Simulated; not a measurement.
# Molecular dynamics of CH6OSn (part 1 of 3)

- system: CH6OSn
- method: RKS B3LYP/def2-SVP

It belongs to a series of runs on one base structure; here: dynamics from the highest image of the converged band. Figures and captions count atoms from 1; the log counts them from 0 in places.

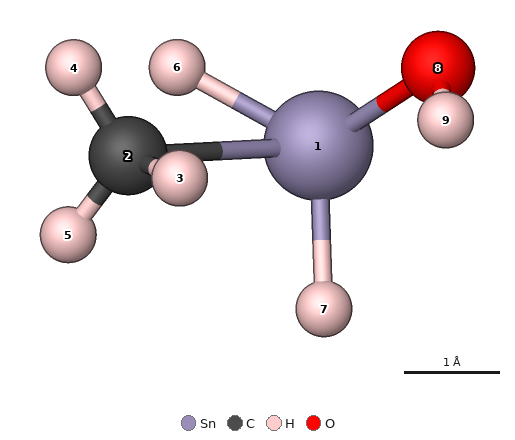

Figure 1. The input geometry (ball-and-stick view, seen at a tilt; atoms are numbered from 1 in the order of the input). Sticks mark near contacts. Bond lengths as drawn: C–H 1.10 Å, C–Sn 2.51 Å, H–O 0.97 Å, H–Sn 1.70 to 1.72 Å and O–Sn 2.01 Å.

**Input**
```yaml
crystal:
  periodic: [false, false, false]
  atoms:
    - { symbol: Sn, position_ang: [0.363611, 0.046837, -0.489337] }
    - { symbol: C, position_ang: [1.158584, -0.032358, 1.893034] }
    - { symbol: H, position_ang: [0.251282, -0.479396, 2.323598] }
    - { symbol: H, position_ang: [2.028737, -0.666226, 2.101757] }
    - { symbol: H, position_ang: [1.31213, 1.001001, 2.228506] }
    - { symbol: H, position_ang: [1.940924, -0.114873, 0.131912] }
    - { symbol: H, position_ang: [-0.657468, 1.343338, 0.003312] }
    - { symbol: O, position_ang: [-0.670465, -1.677521, -0.448046] }
    - { symbol: H, position_ang: [-1.350435, -1.665399, 0.239964] }
basis:
  gaussian: { orbitals: def2-SVP }
hamiltonian:
  xc: b3lyp
md:
  timestep: 0.5
  n_steps: 200
  ensemble: nve
  temperature: 300.0
  initial_velocities: maxwell_boltzmann
  seed: 9351
```

Run as:
```bash
dft run input.yaml --threads 2 --pin off --max-ram 3072MiB --backend cpu --events-out ev --progress --plain --runs-dir out
```

**Log**
```
Engine: dft, aarch64-unknown-linux-gnu
Functional definition: B3LYP
  parameter a0 = 0.2
  parameter ax = 0.72
  parameter ac = 0.81
  exchange = (1 - a0 - ax)*slater_x + ax*b88_x + a0*exact_x
  correlation = (1 - ac)*vwn_rpa_c + ac*lyp_c
1001 factors; integrals over basis functions are off by at most 3.6e-4 eV
mean field evaluation 1: about -8996.9622 eV, gradient 7.4e1 eV
mean field evaluation 2: about -8951.1899 eV, gradient 1.5e2 eV
mean field evaluation 4: about -9008.4367 eV, gradient 2.5e1 eV
mean field evaluation 8: about -9010.1965 eV, gradient 2.4e-1 eV
mean field evaluation 16: about -9010.1967 eV, gradient 8.2e-5 eV
mean field -9010.19669810 eV, -331.1186213247 hartree, gradient 8.2e-5 eV, S^2 0.000000; 0 other end points of the search recorded, 0 dependent functions left out
the calculation of the forces begins
reference -9010.19693595 eV, -331.1186300652 hartree; 21, 21 occupied and 63, 63 virtual orbitals, 1001 factors
md step     0: t =     0.00 fs  T =   300.0 K  F+E_penalty+E_count = -9010.19669810 eV  E_kin = 0.271446 eV  conserved = -9009.92525211 eV  (26 SCF iters)
these checks for a lower state are left out or cut short: starts, cluster_reference, orbital_swaps, neighbouring_geometries, increment
1001 factors; integrals over basis functions are off by at most 3.6e-4 eV
mean field -9010.18960405 eV, -331.1183606231 hartree, gradient 2.3e-5 eV, S^2 0.000000; 0 other end points of the search recorded, 0 dependent functions left out
the calculation of the forces begins
reference -9010.18984165 eV, -331.1183693548 hartree; 21, 21 occupied and 63, 63 virtual orbitals, 1001 factors
md step     1: t =     0.50 fs  T =   292.4 K  F+E_penalty+E_count = -9010.18960405 eV  E_kin = 0.264570 eV  conserved = -9009.92503367 eV  (31 SCF iters)
[... from here on the SCF iterations and repeated set-up lines of each step are left out, up to the last step ...]
md step     2: t =     1.00 fs  T =   272.7 K  F+E_penalty+E_count = -9010.17136786 eV  E_kin = 0.246743 eV  conserved = -9009.92462473 eV  (31 SCF iters)
md step     3: t =     1.50 fs  T =   247.5 K  F+E_penalty+E_count = -9010.14813965 eV  E_kin = 0.223958 eV  conserved = -9009.92418191 eV  (31 SCF iters)
md step     4: t =     2.00 fs  T =   224.2 K  F+E_penalty+E_count = -9010.12670159 eV  E_kin = 0.202847 eV  conserved = -9009.92385485 eV  (31 SCF iters)
md step     5: t =     2.50 fs  T =   208.2 K  F+E_penalty+E_count = -9010.11213457 eV  E_kin = 0.188402 eV  conserved = -9009.92373269 eV  (31 SCF iters)
md step     6: t =     3.00 fs  T =   201.8 K  F+E_penalty+E_count = -9010.10640054 eV  E_kin = 0.182580 eV  conserved = -9009.92382070 eV  (31 SCF iters)
md step     7: t =     3.50 fs  T =   203.5 K  F+E_penalty+E_count = -9010.10821298 eV  E_kin = 0.184156 eV  conserved = -9009.92405676 eV  (31 SCF iters)
md step     8: t =     4.00 fs  T =   209.6 K  F+E_penalty+E_count = -9010.11396687 eV  E_kin = 0.189616 eV  conserved = -9009.92435080 eV  (30 SCF iters)
md step     9: t =     4.50 fs  T =   215.0 K  F+E_penalty+E_count = -9010.11914019 eV  E_kin = 0.194521 eV  conserved = -9009.92461924 eV  (31 SCF iters)
md step    10: t =     5.00 fs  T =   215.3 K  F+E_penalty+E_count = -9010.11964376 eV  E_kin = 0.194848 eV  conserved = -9009.92479556 eV  (30 SCF iters)
md step    11: t =     5.50 fs  T =   207.9 K  F+E_penalty+E_count = -9010.11291450 eV  E_kin = 0.188087 eV  conserved = -9009.92482701 eV  (31 SCF iters)
md step    12: t =     6.00 fs  T =   192.4 K  F+E_penalty+E_count = -9010.09875288 eV  E_kin = 0.174074 eV  conserved = -9009.92467900 eV  (31 SCF iters)
md step    13: t =     6.50 fs  T =   171.8 K  F+E_penalty+E_count = -9010.07979956 eV  E_kin = 0.155437 eV  conserved = -9009.92436254 eV  (30 SCF iters)
md step    14: t =     7.00 fs  T =   151.7 K  F+E_penalty+E_count = -9010.06124127 eV  E_kin = 0.137270 eV  conserved = -9009.92397080 eV  (31 SCF iters)
md step    15: t =     7.50 fs  T =   138.8 K  F+E_penalty+E_count = -9010.04927039 eV  E_kin = 0.125596 eV  conserved = -9009.92367461 eV  (31 SCF iters)
md step    16: t =     8.00 fs  T =   137.9 K  F+E_penalty+E_count = -9010.04845136 eV  E_kin = 0.124811 eV  conserved = -9009.92364047 eV  (31 SCF iters)
md step    17: t =     8.50 fs  T =   149.6 K  F+E_penalty+E_count = -9010.05924906 eV  E_kin = 0.135338 eV  conserved = -9009.92391058 eV  (27 SCF iters)
md step    18: t =     9.00 fs  T =   169.2 K  F+E_penalty+E_count = -9010.07744519 eV  E_kin = 0.153090 eV  conserved = -9009.92435536 eV  (31 SCF iters)
md step    19: t =     9.50 fs  T =   189.4 K  F+E_penalty+E_count = -9010.09609280 eV  E_kin = 0.171336 eV  conserved = -9009.92475655 eV  (31 SCF iters)
md step    20: t =    10.00 fs  T =   203.2 K  F+E_penalty+E_count = -9010.10879933 eV  E_kin = 0.183851 eV  conserved = -9009.92494821 eV  (30 SCF iters)
md step    21: t =    10.50 fs  T =   207.1 K  F+E_penalty+E_count = -9010.11229302 eV  E_kin = 0.187399 eV  conserved = -9009.92489383 eV  (30 SCF iters)
md step    22: t =    11.00 fs  T =   201.6 K  F+E_penalty+E_count = -9010.10708712 eV  E_kin = 0.182423 eV  conserved = -9009.92466421 eV  (31 SCF iters)
md step    23: t =    11.50 fs  T =   190.2 K  F+E_penalty+E_count = -9010.09649546 eV  E_kin = 0.172127 eV  conserved = -9009.92436831 eV  (31 SCF iters)
md step    24: t =    12.00 fs  T =   177.8 K  F+E_penalty+E_count = -9010.08499262 eV  E_kin = 0.160893 eV  conserved = -9009.92409929 eV  (31 SCF iters)
md step    25: t =    12.50 fs  T =   168.9 K  F+E_penalty+E_count = -9010.07674570 eV  E_kin = 0.152830 eV  conserved = -9009.92391567 eV  (31 SCF iters)
md step    26: t =    13.00 fs  T =   166.7 K  F+E_penalty+E_count = -9010.07465435 eV  E_kin = 0.150812 eV  conserved = -9009.92384200 eV  (31 SCF iters)
md step    27: t =    13.50 fs  T =   172.5 K  F+E_penalty+E_count = -9010.07992245 eV  E_kin = 0.156048 eV  conserved = -9009.92387470 eV  (31 SCF iters)
md step    28: t =    14.00 fs  T =   185.8 K  F+E_penalty+E_count = -9010.09208184 eV  E_kin = 0.168092 eV  conserved = -9009.92398977 eV  (31 SCF iters)
md step    29: t =    14.50 fs  T =   204.7 K  F+E_penalty+E_count = -9010.10935214 eV  E_kin = 0.185200 eV  conserved = -9009.92415174 eV  (30 SCF iters)
md step    30: t =    15.00 fs  T =   226.4 K  F+E_penalty+E_count = -9010.12920595 eV  E_kin = 0.204887 eV  conserved = -9009.92431892 eV  (31 SCF iters)
md step    31: t =    15.50 fs  T =   248.2 K  F+E_penalty+E_count = -9010.14905667 eV  E_kin = 0.224615 eV  conserved = -9009.92444213 eV  (31 SCF iters)
md step    32: t =    16.00 fs  T =   268.1 K  F+E_penalty+E_count = -9010.16707184 eV  E_kin = 0.242610 eV  conserved = -9009.92446194 eV  (31 SCF iters)
md step    33: t =    16.50 fs  T =   286.0 K  F+E_penalty+E_count = -9010.18311937 eV  E_kin = 0.258802 eV  conserved = -9009.92431776 eV  (31 SCF iters)
md step    34: t =    17.00 fs  T =   304.7 K  F+E_penalty+E_count = -9010.19967589 eV  E_kin = 0.275698 eV  conserved = -9009.92397800 eV  (31 SCF iters)
md step    35: t =    17.50 fs  T =   330.2 K  F+E_penalty+E_count = -9010.22223221 eV  E_kin = 0.298751 eV  conserved = -9009.92348092 eV  (28 SCF iters)
md step    36: t =    18.00 fs  T =   371.0 K  F+E_penalty+E_count = -9010.25861459 eV  E_kin = 0.335663 eV  conserved = -9009.92295111 eV  (31 SCF iters)
md step    37: t =    18.50 fs  T =   436.0 K  F+E_penalty+E_count = -9010.31705131 eV  E_kin = 0.394500 eV  conserved = -9009.92255143 eV  (31 SCF iters)
md step    38: t =    19.00 fs  T =   532.0 K  F+E_penalty+E_count = -9010.40373588 eV  E_kin = 0.481350 eV  conserved = -9009.92238608 eV  (30 SCF iters)
md step    39: t =    19.50 fs  T =   661.9 K  F+E_penalty+E_count = -9010.52132782 eV  E_kin = 0.598899 eV  conserved = -9009.92242892 eV  (30 SCF iters)
md step    40: t =    20.00 fs  T =   825.5 K  F+E_penalty+E_count = -9010.66943585 eV  E_kin = 0.746887 eV  conserved = -9009.92254916 eV  (29 SCF iters)
md step    41: t =    20.50 fs  T =  1021.2 K  F+E_penalty+E_count = -9010.84668234 eV  E_kin = 0.924038 eV  conserved = -9009.92264470 eV  (30 SCF iters)
md step    42: t =    21.00 fs  T =  1248.4 K  F+E_penalty+E_count = -9011.05242960 eV  E_kin = 1.129609 eV  conserved = -9009.92282016 eV  (28 SCF iters)
md step    43: t =    21.50 fs  T =  1505.3 K  F+E_penalty+E_count = -9011.28556666 eV  E_kin = 1.362010 eV  conserved = -9009.92355710 eV  (28 SCF iters)
md step    44: t =    22.00 fs  T =  1781.7 K  F+E_penalty+E_count = -9011.53791935 eV  E_kin = 1.612083 eV  conserved = -9009.92583591 eV  (28 SCF iters)
md step    45: t =    22.50 fs  T =  2044.4 K  F+E_penalty+E_count = -9011.78087143 eV  E_kin = 1.849825 eV  conserved = -9009.93104612 eV  (28 SCF iters)
md step    46: t =    23.00 fs  T =  2218.7 K  F+E_penalty+E_count = -9011.94763602 eV  E_kin = 2.007523 eV  conserved = -9009.94011287 eV  (28 SCF iters)
md step    47: t =    23.50 fs  T =  2184.3 K  F+E_penalty+E_count = -9011.92680570 eV  E_kin = 1.976403 eV  conserved = -9009.95040315 eV  (29 SCF iters)
md step    48: t =    24.00 fs  T =  1839.3 K  F+E_penalty+E_count = -9011.61460011 eV  E_kin = 1.664253 eV  conserved = -9009.95034687 eV  (30 SCF iters)
md step    49: t =    24.50 fs  T =  1282.4 K  F+E_penalty+E_count = -9011.08622942 eV  E_kin = 1.160330 eV  conserved = -9009.92589910 eV  (29 SCF iters)
md step    50: t =    25.00 fs  T =   935.6 K  F+E_penalty+E_count = -9010.74503515 eV  E_kin = 0.846558 eV  conserved = -9009.89847721 eV  (29 SCF iters)
md step    51: t =    25.50 fs  T =  1174.8 K  F+E_penalty+E_count = -9010.97571688 eV  E_kin = 1.063020 eV  conserved = -9009.91269716 eV  (30 SCF iters)
md step    52: t =    26.00 fs  T =  1809.7 K  F+E_penalty+E_count = -9011.58214978 eV  E_kin = 1.637408 eV  conserved = -9009.94474133 eV  (29 SCF iters)
md step    53: t =    26.50 fs  T =  2349.0 K  F+E_penalty+E_count = -9012.07964733 eV  E_kin = 2.125460 eV  conserved = -9009.95418715 eV  (29 SCF iters)
md step    54: t =    27.00 fs  T =  2553.9 K  F+E_penalty+E_count = -9012.25681589 eV  E_kin = 2.310810 eV  conserved = -9009.94600553 eV  (29 SCF iters)
md step    55: t =    27.50 fs  T =  2474.9 K  F+E_penalty+E_count = -9012.17465597 eV  E_kin = 2.239298 eV  conserved = -9009.93535792 eV  (28 SCF iters)
md step    56: t =    28.00 fs  T =  2247.8 K  F+E_penalty+E_count = -9011.96197165 eV  E_kin = 2.033876 eV  conserved = -9009.92809536 eV  (30 SCF iters)
md step    57: t =    28.50 fs  T =  1979.5 K  F+E_penalty+E_count = -9011.71550839 eV  E_kin = 1.791100 eV  conserved = -9009.92440831 eV  (30 SCF iters)
md step    58: t =    29.00 fs  T =  1727.7 K  F+E_penalty+E_count = -9011.48635721 eV  E_kin = 1.563261 eV  conserved = -9009.92309591 eV  (30 SCF iters)
md step    59: t =    29.50 fs  T =  1514.1 K  F+E_penalty+E_count = -9011.29299358 eV  E_kin = 1.370001 eV  conserved = -9009.92299282 eV  (29 SCF iters)
md step    60: t =    30.00 fs  T =  1341.1 K  F+E_penalty+E_count = -9011.13674878 eV  E_kin = 1.213486 eV  conserved = -9009.92326240 eV  (29 SCF iters)
md step    61: t =    30.50 fs  T =  1204.8 K  F+E_penalty+E_count = -9011.01357445 eV  E_kin = 1.090139 eV  conserved = -9009.92343511 eV  (29 SCF iters)
md step    62: t =    31.00 fs  T =  1102.4 K  F+E_penalty+E_count = -9010.92086724 eV  E_kin = 0.997515 eV  conserved = -9009.92335228 eV  (31 SCF iters)
md step    63: t =    31.50 fs  T =  1035.4 K  F+E_penalty+E_count = -9010.85986899 eV  E_kin = 0.936815 eV  conserved = -9009.92305393 eV  (31 SCF iters)
md step    64: t =    32.00 fs  T =  1008.4 K  F+E_penalty+E_count = -9010.83511008 eV  E_kin = 0.912444 eV  conserved = -9009.92266586 eV  (30 SCF iters)
md step    65: t =    32.50 fs  T =  1028.0 K  F+E_penalty+E_count = -9010.85251268 eV  E_kin = 0.930192 eV  conserved = -9009.92232079 eV  (31 SCF iters)
md step    66: t =    33.00 fs  T =  1099.9 K  F+E_penalty+E_count = -9010.91735263 eV  E_kin = 0.995235 eV  conserved = -9009.92211786 eV  (30 SCF iters)
md step    67: t =    33.50 fs  T =  1227.4 K  F+E_penalty+E_count = -9011.03273363 eV  E_kin = 1.110621 eV  conserved = -9009.92211279 eV  (30 SCF iters)
md step    68: t =    34.00 fs  T =  1410.7 K  F+E_penalty+E_count = -9011.19876283 eV  E_kin = 1.276430 eV  conserved = -9009.92233284 eV  (30 SCF iters)
md step    69: t =    34.50 fs  T =  1646.1 K  F+E_penalty+E_count = -9011.41221292 eV  E_kin = 1.489393 eV  conserved = -9009.92282015 eV  (30 SCF iters)
md step    70: t =    35.00 fs  T =  1925.6 K  F+E_penalty+E_count = -9011.66602526 eV  E_kin = 1.742316 eV  conserved = -9009.92370966 eV  (29 SCF iters)
md step    71: t =    35.50 fs  T =  2234.9 K  F+E_penalty+E_count = -9011.94753287 eV  E_kin = 2.022195 eV  conserved = -9009.92533754 eV  (30 SCF iters)
md step    72: t =    36.00 fs  T =  2548.1 K  F+E_penalty+E_count = -9012.23389453 eV  E_kin = 2.305540 eV  conserved = -9009.92835423 eV  (30 SCF iters)
md step    73: t =    36.50 fs  T =  2818.1 K  F+E_penalty+E_count = -9012.48349325 eV  E_kin = 2.549835 eV  conserved = -9009.93365787 eV  (29 SCF iters)
md step    74: t =    37.00 fs  T =  2966.3 K  F+E_penalty+E_count = -9012.62545611 eV  E_kin = 2.683971 eV  conserved = -9009.94148481 eV  (28 SCF iters)
md step    75: t =    37.50 fs  T =  2889.3 K  F+E_penalty+E_count = -9012.56275423 eV  E_kin = 2.614303 eV  conserved = -9009.94845092 eV  (30 SCF iters)
md step    76: t =    38.00 fs  T =  2527.1 K  F+E_penalty+E_count = -9012.23075515 eV  E_kin = 2.286563 eV  conserved = -9009.94419183 eV  (30 SCF iters)
md step    77: t =    38.50 fs  T =  2010.9 K  F+E_penalty+E_count = -9011.74064661 eV  E_kin = 1.819460 eV  conserved = -9009.92118653 eV  (28 SCF iters)
md step    78: t =    39.00 fs  T =  1702.7 K  F+E_penalty+E_count = -9011.44293929 eV  E_kin = 1.540658 eV  conserved = -9009.90228100 eV  (28 SCF iters)
md step    79: t =    39.50 fs  T =  1856.6 K  F+E_penalty+E_count = -9011.59620363 eV  E_kin = 1.679863 eV  conserved = -9009.91634097 eV  (28 SCF iters)
md step    80: t =    40.00 fs  T =  2286.8 K  F+E_penalty+E_count = -9012.00961793 eV  E_kin = 2.069137 eV  conserved = -9009.94048074 eV  (28 SCF iters)
md step    81: t =    40.50 fs  T =  2624.9 K  F+E_penalty+E_count = -9012.32253101 eV  E_kin = 2.375069 eV  conserved = -9009.94746224 eV  (29 SCF iters)
md step    82: t =    41.00 fs  T =  2701.3 K  F+E_penalty+E_count = -9012.38576137 eV  E_kin = 2.444146 eV  conserved = -9009.94161549 eV  (29 SCF iters)
md step    83: t =    41.50 fs  T =  2555.9 K  F+E_penalty+E_count = -9012.24630037 eV  E_kin = 2.312635 eV  conserved = -9009.93366539 eV  (30 SCF iters)
md step    84: t =    42.00 fs  T =  2293.3 K  F+E_penalty+E_count = -9012.00293952 eV  E_kin = 2.075062 eV  conserved = -9009.92787763 eV  (29 SCF iters)
md step    85: t =    42.50 fs  T =  2000.8 K  F+E_penalty+E_count = -9011.73486592 eV  E_kin = 1.810372 eV  conserved = -9009.92449439 eV  (29 SCF iters)
md step    86: t =    43.00 fs  T =  1732.8 K  F+E_penalty+E_count = -9011.49062299 eV  E_kin = 1.567846 eV  conserved = -9009.92277656 eV  (30 SCF iters)
md step    87: t =    43.50 fs  T =  1518.1 K  F+E_penalty+E_count = -9011.29564548 eV  E_kin = 1.373590 eV  conserved = -9009.92205555 eV  (30 SCF iters)
md step    88: t =    44.00 fs  T =  1369.4 K  F+E_penalty+E_count = -9011.16093380 eV  E_kin = 1.239061 eV  conserved = -9009.92187302 eV  (30 SCF iters)
md step    89: t =    44.50 fs  T =  1290.3 K  F+E_penalty+E_count = -9011.08944600 eV  E_kin = 1.167511 eV  conserved = -9009.92193468 eV  (30 SCF iters)
md step    90: t =    45.00 fs  T =  1280.1 K  F+E_penalty+E_count = -9011.08034503 eV  E_kin = 1.158270 eV  conserved = -9009.92207505 eV  (30 SCF iters)
md step    91: t =    45.50 fs  T =  1336.4 K  F+E_penalty+E_count = -9011.13145317 eV  E_kin = 1.209221 eV  conserved = -9009.92223236 eV  (30 SCF iters)
md step    92: t =    46.00 fs  T =  1456.4 K  F+E_penalty+E_count = -9011.24021108 eV  E_kin = 1.317791 eV  conserved = -9009.92241984 eV  (29 SCF iters)
md step    93: t =    46.50 fs  T =  1636.6 K  F+E_penalty+E_count = -9011.40353762 eV  E_kin = 1.480831 eV  conserved = -9009.92270647 eV  (29 SCF iters)
md step    94: t =    47.00 fs  T =  1871.8 K  F+E_penalty+E_count = -9011.61684396 eV  E_kin = 1.693605 eV  conserved = -9009.92323889 eV  (28 SCF iters)
md step    95: t =    47.50 fs  T =  2152.5 K  F+E_penalty+E_count = -9011.87190159 eV  E_kin = 1.947588 eV  conserved = -9009.92431331 eV  (30 SCF iters)
md step    96: t =    48.00 fs  T =  2460.3 K  F+E_penalty+E_count = -9012.15260315 eV  E_kin = 2.226121 eV  conserved = -9009.92648239 eV  (29 SCF iters)
md step    97: t =    48.50 fs  T =  2759.4 K  F+E_penalty+E_count = -9012.42735208 eV  E_kin = 2.496743 eV  conserved = -9009.93060870 eV  (30 SCF iters)
md step    98: t =    49.00 fs  T =  2984.6 K  F+E_penalty+E_count = -9012.63809825 eV  E_kin = 2.700562 eV  conserved = -9009.93753653 eV  (29 SCF iters)
md step    99: t =    49.50 fs  T =  3035.4 K  F+E_penalty+E_count = -9012.69286687 eV  E_kin = 2.746493 eV  conserved = -9009.94637413 eV  (30 SCF iters)
md step   100: t =    50.00 fs  T =  2805.7 K  F+E_penalty+E_count = -9012.48914523 eV  E_kin = 2.538648 eV  conserved = -9009.95049702 eV  (31 SCF iters)
md step   101: t =    50.50 fs  T =  2301.6 K  F+E_penalty+E_count = -9012.01969429 eV  E_kin = 2.082541 eV  conserved = -9009.93715343 eV  (27 SCF iters)
md step   102: t =    51.00 fs  T =  1795.4 K  F+E_penalty+E_count = -9011.53368258 eV  E_kin = 1.624474 eV  conserved = -9009.90920884 eV  (28 SCF iters)
md step   103: t =    51.50 fs  T =  1700.5 K  F+E_penalty+E_count = -9011.44241050 eV  E_kin = 1.538676 eV  conserved = -9009.90373493 eV  (28 SCF iters)
md step   104: t =    52.00 fs  T =  2091.2 K  F+E_penalty+E_count = -9011.82162702 eV  E_kin = 1.892161 eV  conserved = -9009.92946584 eV  (28 SCF iters)
md step   105: t =    52.50 fs  T =  2603.3 K  F+E_penalty+E_count = -9012.30369205 eV  E_kin = 2.355500 eV  conserved = -9009.94819236 eV  (28 SCF iters)
md step   106: t =    53.00 fs  T =  2899.9 K  F+E_penalty+E_count = -9012.57106437 eV  E_kin = 2.623899 eV  conserved = -9009.94716552 eV  (29 SCF iters)
md step   107: t =    53.50 fs  T =  2919.7 K  F+E_penalty+E_count = -9012.58027282 eV  E_kin = 2.641846 eV  conserved = -9009.93842683 eV  (29 SCF iters)
```

Cost: the B3LYP/def2-SVP dynamics run behind this (9 atoms in its input) needed 6.7 min (wall time) on 2 threads of Arm Neoverse V1, with a peak memory of 0.17 GiB. The host was shared with other jobs. The program was a development build.
